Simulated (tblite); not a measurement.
**Frequency calculation of C₃H₈ClOSi**

C₃H₈ClOSi, multiplicity 2, computed with GFN2-xTB harmonic vibrations, gas phase (tblite 0.8.0).

It belongs to a series of runs on one base structure; here: H removed from sp3 C.

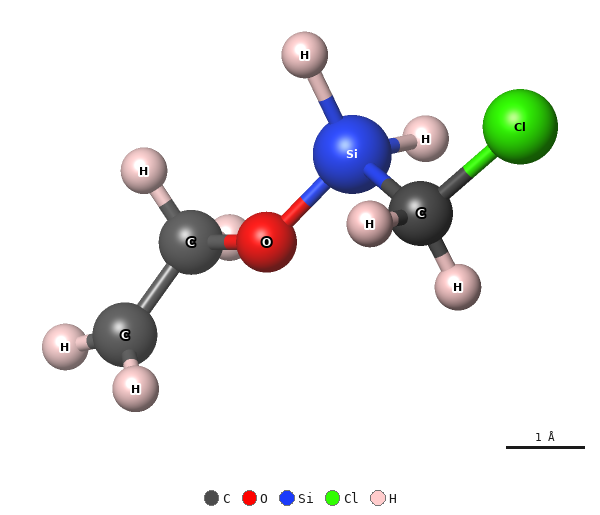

The input geometry (ball-and-stick view, seen at a tilt). Bond lengths as drawn: C–C 1.47 Å, C–Cl 1.78 Å, C–H 1.07 to 1.11 Å, C–O 1.40 Å, C–Si 1.90 Å, H–Si 1.46 Å and O–Si 1.62 Å.

### Input
```
{"job": {"kind": "ir", "xc": "GFN2-xTB", "basis": "xTB"}, "charge": 0, "multiplicity": 2}
C     -2.695586     0.422134     0.034471
C     -1.551024    -0.262658     0.646460
O     -0.353293     0.086373     0.014931
Si     1.138199    -0.464384     0.300142
C      2.152110     0.489791    -0.992873
Cl     3.856887     0.016703    -0.814981
H     -2.545699     1.045434    -0.821880
H     -3.676994     0.279689     0.437682
H     -1.680790    -1.360573     0.600961
H     -1.477764    -0.025183     1.723497
H      1.600949    -0.147057     1.653224
H      1.247753    -1.907099     0.072812
H      2.113027     1.567838    -0.859243
H      1.871545     0.258520    -2.017369
```

The first line tells a small driver script what to run in tblite; the rest is the geometry in Å.

Launched with:
```bash
OMP_NUM_THREADS=1 python <driver script> task.json out
```

### Log
```
mode    cm-1     km/mol
  1      27.7      1.07
  2      53.8      0.56
  3      72.9      1.73
  4      96.9      1.15
  5     124.0      7.30
  6     179.0      0.76
  7     230.6      4.79
  8     377.2      2.91
  9     395.0     54.55
 10     489.2     50.83
 11     598.2     33.78
 12     682.2     34.56
 13     739.7     79.01
 14     747.9    164.51
 15     759.7     25.28
 16     794.3    220.73
 17     814.6    170.05
 18     896.0      1.40
 19     974.0     85.49
 20    1086.4      8.12
 21    1108.9    142.26
 22    1170.5     21.03
 23    1178.3    159.63
 24    1188.6      4.84
 25    1314.8      6.85
 26    1360.5      2.13
 27    1431.9      9.33
 28    1439.7      6.14
 29    2233.9    341.38
 30    2269.7    109.47
 31    2729.4     36.25
 32    2799.0     47.32
 33    3003.0      6.85
 34    3004.2      5.56
 35    3155.4      8.68
 36    3212.7     15.66
```

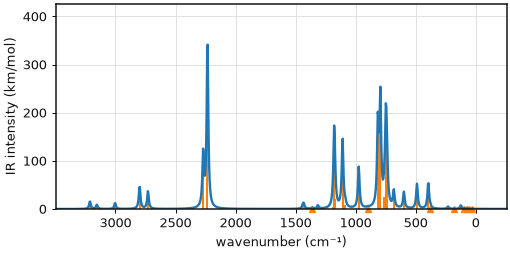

Harmonic infrared spectrum, unscaled: sticks (degenerate modes added up, dark ones marked on the axis) with a Lorentzian envelope of 16 cm⁻¹ full width, scaled to the tallest stick. 36 modes from 28 to 3213 cm⁻¹, none imaginary. The strongest line is at 2234 cm⁻¹ (341 km/mol).

### Results in brief

```json
{"quantity": "outcome", "value": "converged"}
{"quantity": "total energy", "value": "−566.0242 eV"}
{"quantity": "zero-point energy", "value": "61.0990 kcal/mol"}
{"quantity": "hardware", "value": "1 CPU thread, shared host"}
{"quantity": "peak memory", "value": "0.18 GiB"}
```

Run time: the GFN2-xTB harmonic vibrations run behind this (14 atoms in its input) took 0.34 s of wall time on one thread of Arm Neoverse V2. The machine was shared with other jobs.
